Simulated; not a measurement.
**Geometry relaxation of BSiH₃F₃ (part 2 of 2)**

The same run, continued: BSiH₃F₃, multiplicity 2; UKS PBE-D4/6-31G*. The input holds or restrains some coordinates. It belongs to a series of runs on one base structure; here: pulled along the bonds that form and break, towards end B.

Trajectory as extended XYZ (Å, eV, eV/Å), 10 frames, from step=1 to step=10:
```
8
Properties=species:S:1:pos:R:3:forces:R:3 step=1 energy=-16740.69829
B     0.0000    0.0000    0.0000    0.0008   0.0000   0.4555
F     0.0000    0.0000    1.5700   -0.0038   0.0006  -3.3594
F     1.1431    0.0000   -0.6600   -0.0242   0.0000   0.3160
F    -1.1431    0.0000   -0.6600    0.0233   0.0000   0.3159
Si    0.0000    0.0000    3.4600    0.0039  -0.0012   1.6531
H    -0.7436   -1.1581    3.9474   -0.3812  -0.5955   0.2046
H     1.3747   -0.0649    3.9474    0.7052  -0.0335   0.2100
H    -0.6311    1.2230    3.9474   -0.3240   0.6297   0.2043
8
Properties=species:S:1:pos:R:3:forces:R:3 step=2 energy=-16740.59766
B     0.0000    0.0000   -0.1453    0.0001   0.0001   0.5033
F    -0.0001    0.0000    1.7664    0.0011  -0.0001   1.1571
F     1.1615    0.0000   -0.7431    0.5091  -0.0001  -0.7804
F    -1.1615    0.0000   -0.7431   -0.5097   0.0000  -0.7806
Si    0.0001    0.0000    3.5223   -0.0050   0.0005  -0.6746
H    -0.7588   -1.1818    3.9649   -0.2079  -0.3276   0.1912
H     1.4028   -0.0662    3.9653    0.3888  -0.0186   0.1929
H    -0.6440    1.2481    3.9649   -0.1765   0.3459   0.1911
8
Properties=species:S:1:pos:R:3:forces:R:3 step=3 energy=-16740.61809
B     0.0000    0.0000   -0.2711   -0.0020   0.0001   2.6103
F    -0.0001    0.0000    1.9612    0.0025  -0.0004  -2.1962
F     1.1763    0.0000   -0.7806    1.5577   0.0000  -1.9548
F    -1.1764    0.0000   -0.7807   -1.5561   0.0000  -1.9537
Si    0.0000    0.0000    3.5215   -0.0029   0.0003   2.5497
H    -0.7617   -1.1865    3.9672   -0.1651  -0.2593   0.3152
H     1.4083   -0.0665    3.9675    0.3061  -0.0147   0.3140
H    -0.6465    1.2530    3.9671   -0.1402   0.2739   0.3154
8
Properties=species:S:1:pos:R:3:forces:R:3 step=4 energy=-16740.64842
B    -0.0001    0.0000   -0.3804    0.0026   0.0001  -0.9650
F     0.0001    0.0000    2.0740    0.0018  -0.0003  -2.1357
F     1.2894    0.0000   -0.9424   -3.0313   0.0000   0.1941
F    -1.2894    0.0000   -0.9423    3.0283   0.0000   0.1929
Si   -0.0001    0.0000    3.6454    0.0007  -0.0001   1.3097
H    -0.7734   -1.2048    4.0326   -0.1003  -0.1562   0.4683
H     1.4298   -0.0675    4.0328    0.1835  -0.0087   0.4675
H    -0.6564    1.2723    4.0326   -0.0853   0.1652   0.4684
8
Properties=species:S:1:pos:R:3:forces:R:3 step=5 energy=-16741.23874
B    -0.0033    0.1981   -0.4078    0.0436  -0.0532  -1.4270
F     0.0264   -0.1677    2.0845    0.0235  -0.2180  -1.0896
F     1.1521   -0.0284   -1.0722   -0.7756   0.0863   0.5956
F    -1.1645   -0.0280   -1.0581    0.7278   0.0745   0.5565
Si    0.0024   -0.0219    3.6780   -0.0239   0.0133   0.6017
H    -0.7770   -1.1795    4.1994   -0.0441  -0.0527   0.2670
H     1.4178   -0.0468    4.1345    0.1198   0.0061   0.2639
H    -0.6539    1.2741    3.9940   -0.0711   0.1436   0.2319
8
Properties=species:S:1:pos:R:3:forces:R:3 step=6 energy=-16741.38723
B    -0.0101    0.3966   -0.4304   -0.0432  -0.2251  -0.6801
F     0.0636   -0.3042    2.0060    0.0361  -0.2193  -0.6908
F     1.1253   -0.0612   -0.9607   -0.0789   0.1481   0.3182
F    -1.1560   -0.0726   -0.9306    0.1197   0.1602   0.3325
Si    0.0071   -0.0467    3.5976   -0.0264   0.1052   0.8350
H    -0.7800   -1.1466    4.2460    0.0126   0.0194  -0.0420
H     1.3991   -0.0352    4.1525   -0.0026  -0.0074  -0.0422
H    -0.6490    1.2698    3.8719   -0.0174   0.0189  -0.0306
8
Properties=species:S:1:pos:R:3:forces:R:3 step=7 energy=-16741.43269
B    -0.0161    0.4668   -0.4355   -0.0353  -0.0042  -0.1389
F     0.0719   -0.3404    1.9604    0.0333  -0.1825  -0.6389
F     1.1279   -0.0750   -0.8273    0.1405   0.0162   0.0703
F    -1.1605   -0.0935   -0.8045   -0.1042   0.0283   0.0910
Si    0.0086   -0.0532    3.5495   -0.0259   0.1369   0.7286
H    -0.7840   -1.1411    4.2123    0.0196   0.0291  -0.0449
H     1.4011   -0.0353    4.1071   -0.0337  -0.0036  -0.0453
H    -0.6490    1.2717    3.7903    0.0057  -0.0202  -0.0218
8
Properties=species:S:1:pos:R:3:forces:R:3 step=8 energy=-16741.42101 accepted=F
B    -0.0231    0.5506   -0.4364    0.0665  -0.9954  -0.1637
F     0.0770   -0.3879    1.8995    0.0239  -0.1288  -0.5963
F     1.1424   -0.0903   -0.6295   -0.5680   0.4978   0.0579
F    -1.1737   -0.1174   -0.6181    0.5114   0.4796   0.0737
Si    0.0098   -0.0605    3.4805   -0.0294   0.1765   0.6049
H    -0.7883   -1.1343    4.1551    0.0101   0.0265   0.0083
H     1.4061   -0.0347    4.0280   -0.0514   0.0105  -0.0004
H    -0.6502    1.2745    3.6731    0.0370  -0.0668   0.0156
8
Properties=species:S:1:pos:R:3:forces:R:3 step=9 energy=-16741.44104
B    -0.0165    0.5084   -0.4372   -0.0257  -0.3208  -0.1371
F     0.0717   -0.3531    1.9281    0.0294  -0.1510  -0.6545
F     1.1342   -0.0875   -0.7369   -0.0680   0.1574   0.0690
F    -1.1641   -0.1097   -0.7090    0.0964   0.1726   0.0850
Si    0.0083   -0.0549    3.5147   -0.0273   0.1435   0.7073
H    -0.7853   -1.1388    4.1799    0.0111   0.0186  -0.0256
H     1.4018   -0.0360    4.0677   -0.0278   0.0024  -0.0284
H    -0.6502    1.2717    3.7451    0.0118  -0.0227  -0.0158
8
Properties=species:S:1:pos:R:3:forces:R:3 step=10 energy=-16741.44442
B    -0.0084    0.5040   -0.4172   -0.0013   0.0905   0.0466
F     0.0675   -0.4053    1.9317    0.0332  -0.1829  -0.7245
F     1.1415   -0.0697   -0.7411    0.0171  -0.0394  -0.0165
F    -1.1671   -0.0841   -0.6790   -0.0159  -0.0382  -0.0115
Si    0.0060   -0.0608    3.5071   -0.0316   0.1540   0.7032
H    -0.7842   -1.1286    4.1977   -0.0026   0.0012   0.0059
H     1.3994   -0.0236    4.0529    0.0065   0.0035   0.0005
H    -0.6547    1.2681    3.7001   -0.0053   0.0113  -0.0037
```

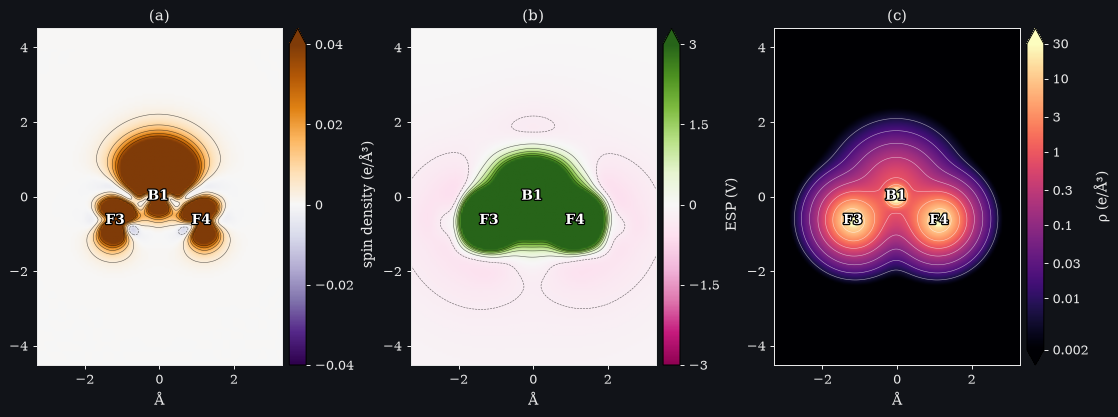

*(a) spin density (α minus β); (b) molecular electrostatic potential; (c) electron density on the plane of atoms F3, B1 and F4.*

B–F (1.33 Å): ρ is about 2.2 e/Å³ halfway. The unpaired spin (1 electron) lies mostly on B1 (about 0.8), F4 (about 0.1) and F3 (about 0.1), in electrons by Hirshfeld's partition.

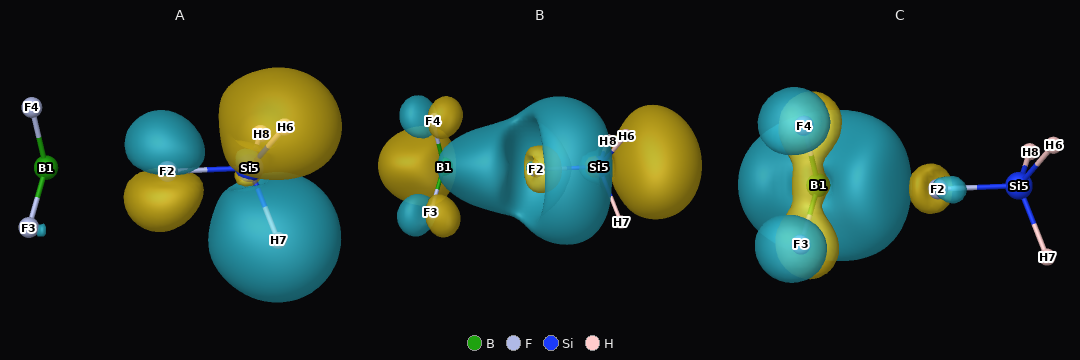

*Three frontier orbitals at ±0.08 Å⁻³ᐟ² (yellow and cyan are the two phases).*

A is the HOMO−1 (α) (−8.34 eV). By Hirshfeld shares it lies mainly on Si5 (30 %), H7 (25 %), F2 (20 %) and H6 (20 %). C is the HOMO (α) (−4.77 eV). Its weight (Hirshfeld) is mainly on B1 (70 %), F4 (15 %) and F3 (15 %). B is the LUMO (α) (−1.03 eV). By Hirshfeld shares it lies mainly on Si5 (45 %), B1 (25 %) and F2 (10 %). The HOMO–LUMO gap is 3.74 eV between the orbital energies.

The run was set up as follows.

Input:
```yaml
crystal:
  periodic: [false, false, false]
  atoms:
    - { symbol: B, position_ang: [0.0, 0.0, 0.0] }
    - { symbol: F, position_ang: [0.0, 0.0, 1.57] }
    - { symbol: F, position_ang: [1.1431, 0.0, -0.66] }
    - { symbol: F, position_ang: [-1.1431, 0.0, -0.66] }
    - { symbol: Si, position_ang: [0.0, 0.0, 3.46] }
    - { symbol: H, position_ang: [-0.7436, -1.1581, 3.9474] }
    - { symbol: H, position_ang: [1.3747, -0.0649, 3.9474] }
    - { symbol: H, position_ang: [-0.6311, 1.223, 3.9474] }
magnetization:
  spin_polarized: true
  initial_magnetization: 1
basis:
  gaussian: { orbitals: "6-31G*" }
hamiltonian:
  xc: pbe
  dispersion: d4
relax:
  f_tol: 0.15
  max_steps: 25
  restrain:
    - { distance: [1, 4], at: 1.59, k: 30.0 }
    - { distance: [0, 1], at: 2.52, k: 30.0 }
output:
  orbitals: {}
```

Run as:
```bash
dft run input.yaml --threads 2 --pin off --max-ram 3072MiB --backend cpu --events-out ev --progress --plain --runs-dir out
```

Key numbers:

```json
{"quantity": "outcome", "value": "converged under the restraints of the input"}
{"quantity": "total energy", "value": "−16741.4445 eV"}
{"quantity": "mean-field energy", "value": "−16741.3346 eV"}
{"quantity": "⟨S²⟩", "value": "0.752"}
{"quantity": "largest force (length of the vector) at the end, held atoms and coordinates included", "value": "0.748 eV/Å"}
{"quantity": "hardware", "value": "2 threads of Arm Neoverse V2, 24 GiB of memory available, shared host"}
{"quantity": "wall time", "value": "24 s (CPU time 47 s)"}
{"quantity": "peak memory", "value": "0.17 GiB"}
```
